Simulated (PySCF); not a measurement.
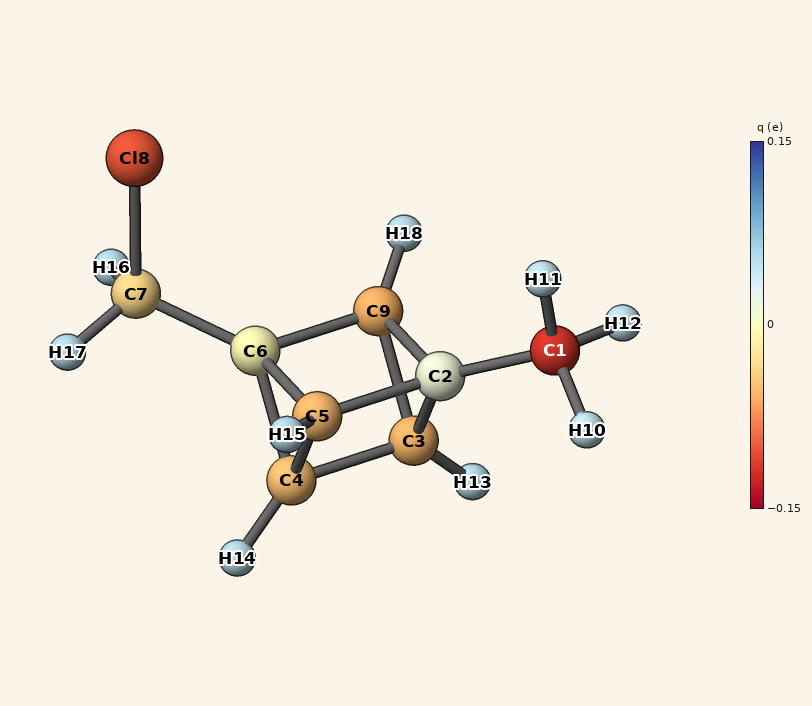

Atoms are coloured by their Hirshfeld charges. The computed structure is the end point of a GFN2-xTB optimisation. No frequency run is at hand to confirm it as a minimum. Properties computed with PBE0/pcSseg-1, gas phase (PySCF 2.14.0).

> Which atom carries the highest charge (most positive or least negative)?

H11, H12, H13, H14, H15, H16, H17, H18 (0.05 e).

> And the lowest?

C1 (−0.12 e).

List the Hirshfeld charges.

| atom | value (e) |
| --- | --- |
| C1 | −0.12 |
| C2 | 0.01 |
| C3 | −0.05 |
| C4 | −0.05 |
| C5 | −0.05 |
| C6 | −0.01 |
| C7 | −0.03 |
| Cl8 | −0.10 |
| C9 | −0.05 |
| H10 | 0.04 |
| H11 | 0.05 |
| H12 | 0.05 |
| H13 | 0.05 |
| H14 | 0.05 |
| H15 | 0.05 |
| H16 | 0.05 |
| H17 | 0.05 |
| H18 | 0.05 |

Run time: the PBE0/pcSseg-1 NMR shielding run behind this (18 atoms in its input) needed 63 s of wall time on one thread (processor not recorded).
